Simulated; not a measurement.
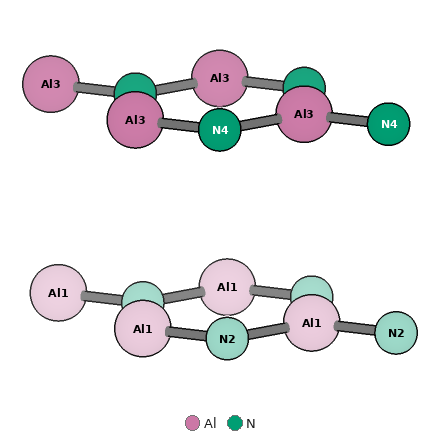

Three computed energy maps of cells of AlN. The picture above is the structure of the first map (first grid point; the lower layer is drawn fainter).

Map 1

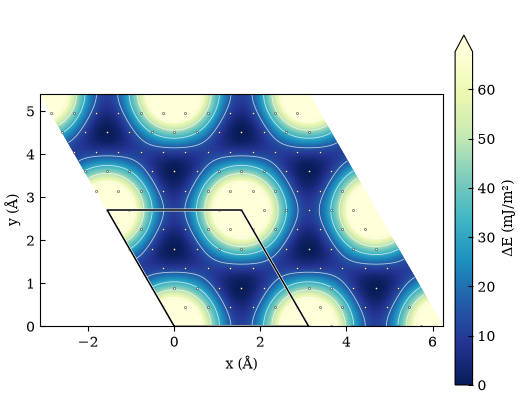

A bilayer of two AlN sheets of the honeycomb type (4 atoms in the cell). 
- The upper layer of a bilayer is slid over the lower one; relaxed at each slide: nothing; the origin of the map has Al3 above Al1; the distance between the facing planes is held at 4.00 Å.
- Places are given modulo a cell vector. The map is drawn in real space over the plane of the slide.
- The scan uses a 6 × 6 grid; 7 points were computed and 29 follow by symmetry.
- Energies: mJ/m², counted from the lowest grid point.
- At a held distance the lowest stacking need not be the one that binds best once the distance relaxes.
- This map comes from DFT PBE+D3(BJ), scalar-relativistic, plane waves, PAW. Settings: cutoff 420 eV, k-mesh 9×9×1, gaussian smearing 0.05 eV, no spin polarisation.

In the figure: a smooth colour map with a few white contour lines, dots at the grid points, the outline of one cell of the 2 × 2 shown, one colour for all values above the top of the scale. Between grid points the surface is interpolated.

Map 2

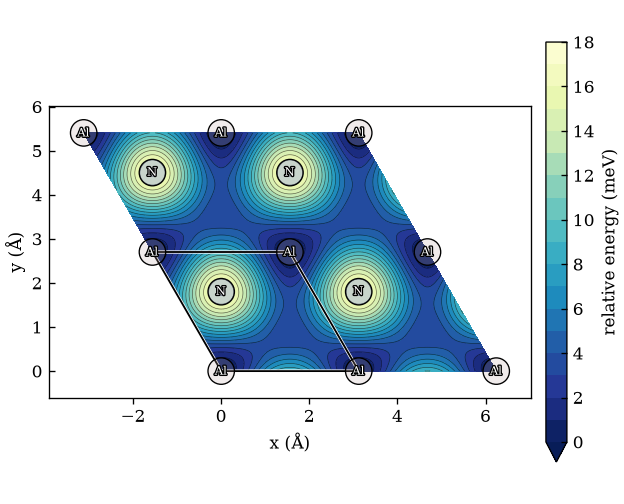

CO on a two-dimensional sheet of AlN of the honeycomb type (8 atoms of substrate and one adsorbate in a 2 × 2 cell). CO (O end down) is moved over the surface cell at a fixed height above a rigid substrate; the origin of the map has the adsorbate above Al1; the height is held at 3.50 Å. Places are given modulo a cell vector. The map is drawn in real space over the plane of the surface. Grid: 6 × 6 points; 10 points were computed and 26 follow by symmetry. Places are given in fractions of the 1 × 1 surface cell. All energies are given in meV relative to the lowest grid point. At a fixed height the lowest place need not be the adsorption site. Method: DFT PBE+D3(BJ), scalar-relativistic, plane waves, PAW. Settings: cutoff 420 eV, k-mesh 6×6×1, gaussian smearing 0.05 eV, no spin polarisation.

The picture shows filled contours, labelled circles for the atoms of the top layer, the outline of one cell of the 2 × 2 shown. Between grid points the surface is interpolated.

Map 3

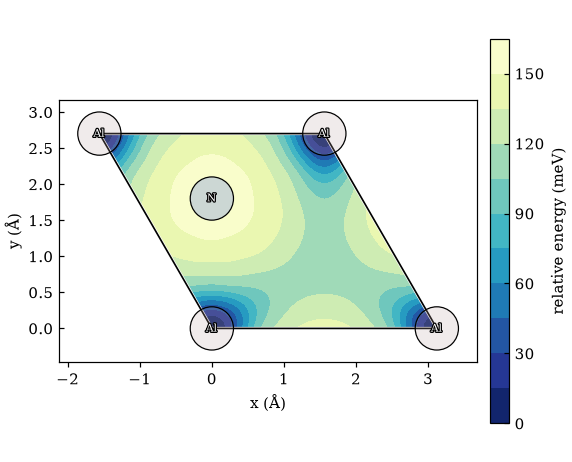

CO on a two-dimensional sheet of AlN of the honeycomb type (8 atoms of substrate and one adsorbate in a 2 × 2 cell). CO is moved over the surface cell; relaxed at each place: the height of the adsorbate's atoms; substrate rigid; the origin of the map has the adsorbate above Al1. Places are given modulo a cell vector. The map is drawn in real space over the plane of the surface. The grid has 6 × 6 points; 10 points were computed and 26 follow by symmetry. Places are given in fractions of the 1 × 1 surface cell. Energies are in meV, from the lowest grid point. Method: DFT PBE+D3(BJ), scalar-relativistic, plane waves, PAW. Settings: cutoff 420 eV, k-mesh 6×6×1, gaussian smearing 0.05 eV, no spin polarisation.

In the figure: filled contours, labelled circles for the atoms of the top layer, the outline of one cell of the plane. Between grid points the surface is interpolated.

Question: Summarise the maps one by one.

Answer: Map 1: The lowest grid point is at (2/6, 4/6) of the cell vectors; the map holds 2 wells of about this depth. The highest grid point, (0/6, 0/6) of the cell vectors, lies 99 mJ/m² above the lowest. On the interpolated surface the easiest way out of the lowest well to a well of about the same depth near (4/6, 2/6) of the cell vectors passes a barrier of about 11 mJ/m². Facing atoms of the upper layer at the lowest point: Al above N, N above a hollow; at the highest: Al above Al, N above N.
Map 2: The lowest grid point is at the top site over a surface Al atom, (0/6, 0/6) of the cell vectors. A higher local minimum lies near a sixfold hollow (Al–Al–Al–N–N–N), (4/6, 2/6) of the cell vectors (3.1 meV above the lowest at that grid point). The highest grid point, the top site over a surface N atom, (2/6, 4/6) of the cell vectors, lies 17.1 meV above the lowest. On the interpolated surface the easiest way out of the lowest well to the well at a sixfold hollow (Al–Al–Al–N–N–N), (4/6, 2/6) of the cell vectors passes a barrier of about 3.7 meV.
Map 3: The lowest grid point is at the top site over a surface Al atom, (0/6, 0/6) of the cell vectors. The highest grid point, the top site over a surface N atom, (2/6, 4/6) of the cell vectors, lies 158 meV above the lowest.

PAW datasets: the set soft_1.

Timing: 3 timed runs behind this (inputs of 4 to 10 atoms) needed 51 s to 31 min of wall time each, on one thread of various Arm Neoverse processors. Launch command: `dft run input.yaml --threads 1 --pin off --max-ram 3072MiB --backend cpu --events-out ev --progress --plain --runs-dir out`. The hosts were shared, and the program was a development build.
